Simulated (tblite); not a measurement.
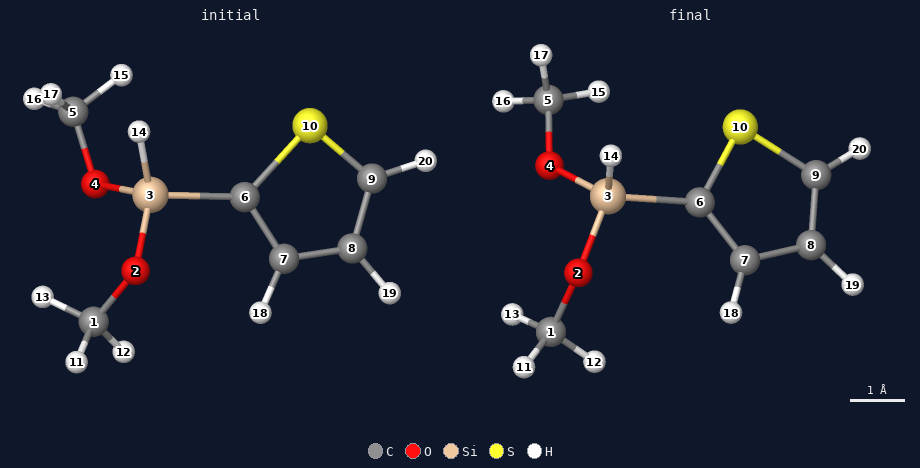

The structure of C$_{6}$H$_{10}$O$_{2}$SSi before (left) and after (right) a relaxation, at one scale.

A ball-and-stick model, seen at a tilt.

Level of theory: tblite 0.8.0, GFN2-xTB geometry optimisation, gas phase. 

**What changed between the two?**

H17 moves most after the best rigid fit: 0.99 Å. By element the largest moves are H 0.99 Å, O 0.70 Å, S 0.57 Å, C 0.37 Å, Si 0.31 Å. Among the contacts that change: C9–S10 1.552 → 1.718 Å, C6–S10 1.854 → 1.739 Å, Si3–O4 1.722 → 1.625 Å, O2–Si3 1.685 → 1.613 Å. Among the angles between lasting bonds that change: Si3–O4–C5 105.9° → 129.5°, C1–O2–Si3 114.5° → 130.4°, Si3–C6–S10 133.0° → 121.0°. Among other motions, torsion angles change about Si3–O4 by about 45°, O2–Si3 by about 30°, Si3–C6 by about 30°. The energy falls by 1.634 eV in 124 geometry steps.

Time and hardware: the GFN2-xTB geometry optimisation behind this (20 atoms in its input) took 1.3 s (wall time) on one thread of Arm Neoverse V1, with a peak memory of 0.18 GiB. The host was shared with other jobs, which can slow a run.
